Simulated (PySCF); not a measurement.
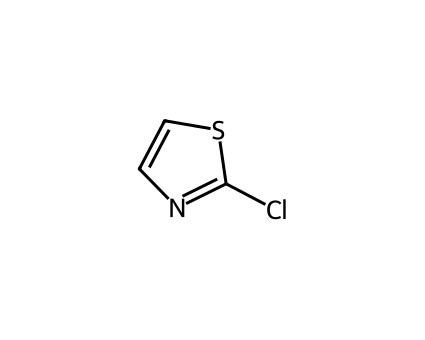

Figure drawn from computed geometries.

Question: Transcribe the drawing into SMILES.

Answer: Clc1nccs1

Question: What is the molecular formula?

Answer: C3H2ClNS.

Question: An optimisation with PBE0-D3(BJ)/def2-SVP gave a structure of which point group?

Answer: Cs.

Time and hardware: the PBE0-D3(BJ)/def2-SVP geometry optimisation behind this (8 atoms in its input) took 33 s of wall time on one thread (processor not recorded).
